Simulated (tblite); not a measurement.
# Frequency calculation of C$_{4}$H$_{10}$AsOSi

C$_{4}$H$_{10}$AsOSi, multiplicity 2, SMILES C[AsH][Si]1CCCO1, computed with GFN2-xTB harmonic vibrations, gas phase (tblite 0.8.0).

It belongs to a series of runs on one base structure; here: H removed from Si.

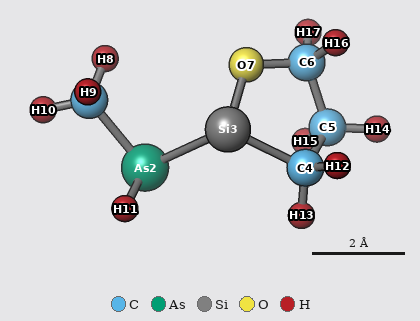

Fig. 1: The structure as given in the input (ball-and-stick view, seen at a tilt; atoms are numbered from 1 in the order of the input).

Input file
```
{"job": {"kind": "ir", "xc": "GFN2-xTB", "basis": "xTB"}, "charge": 0, "multiplicity": 2}
C      3.162679     0.269966     0.540777
As     1.895469    -1.199932     0.205105
Si     0.181315     0.201588    -0.644500
C     -1.545356    -0.665733    -0.739375
C     -2.089598    -0.381367     0.654236
C     -1.594529     1.011412     1.034246
O     -0.250515     1.122250     0.667739
H      2.795304     0.865407     1.375468
H      3.268222     0.917045    -0.326972
H      4.142842    -0.123191     0.811616
H      2.397912    -1.499321    -1.185117
H     -2.186638    -0.211862    -1.494678
H     -1.493325    -1.734606    -0.944798
H     -3.177549    -0.435442     0.708532
H     -1.668039    -1.100578     1.362906
H     -2.172091     1.779936     0.504855
H     -1.673100     1.196458     2.109512
```

The first line tells a small driver script what to run in tblite; the rest is the geometry in Å.

Launched with:
```bash
OMP_NUM_THREADS=1 python <driver script> task.json out
```

Output
```
mode    cm-1     km/mol
  1      28.9      1.61
  2      57.8      1.81
  3      84.1      0.64
  4     130.9      0.17
  5     163.4      2.57
  6     177.9      3.80
  7     237.8      0.97
  8     318.0      5.35
  9     446.8     24.49
 10     550.4      2.64
 11     572.3     45.12
 12     649.8     38.27
 13     666.4     20.53
 14     671.8     48.74
 15     747.6    109.91
 16     750.4     36.26
 17     818.1     17.63
 18     888.3      6.02
 19     890.6     84.99
 20     944.3     14.01
 21     977.9      0.22
 22    1043.1     53.46
 23    1101.7     85.58
 24    1138.3      6.27
 25    1158.8     17.92
 26    1222.0      1.34
 27    1246.6      1.05
 28    1310.8      2.89
 29    1313.1      2.38
 30    1327.3      7.43
 31    1454.9      1.52
 32    1461.2      3.26
 33    1469.4      1.17
 34    1483.9      2.10
 35    1493.7      0.16
 36    1879.2    771.30
 37    2896.0     43.43
 38    2945.9     46.67
 39    2950.4     46.48
 40    2977.4     37.48
 41    2980.9     39.52
 42    2982.3     56.03
 43    2992.8     35.84
 44    2994.6     25.00
 45    3000.4     21.81
```

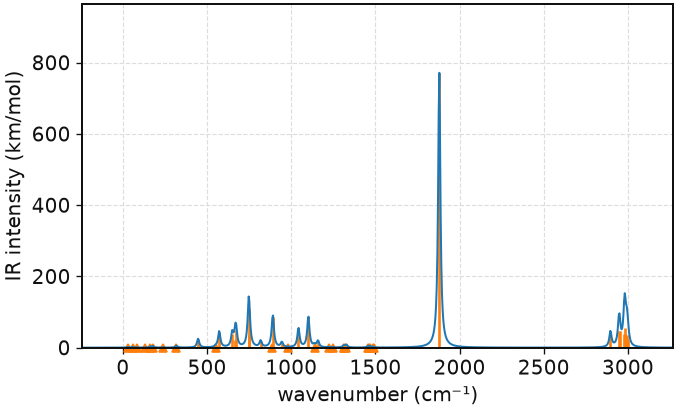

Fig. 2: Harmonic infrared spectrum, unscaled: sticks (degenerate modes added up, dark ones marked on the axis) with a Lorentzian envelope of 16 cm⁻¹ full width, scaled to the tallest stick. 45 modes from 29 to 3000 cm⁻¹, none imaginary. The strongest line is at 1879 cm⁻¹ (771 km/mol).

Results in brief

- outcome: converged
- total energy: −593.9498 eV
- zero-point energy: 82.3410 kcal/mol
- hardware: 1 CPU thread, shared host
- wall time: 0.68 s
- peak memory: 0.18 GiB

Hardware: one thread of Arm Neoverse V1. The machine was shared with other jobs.
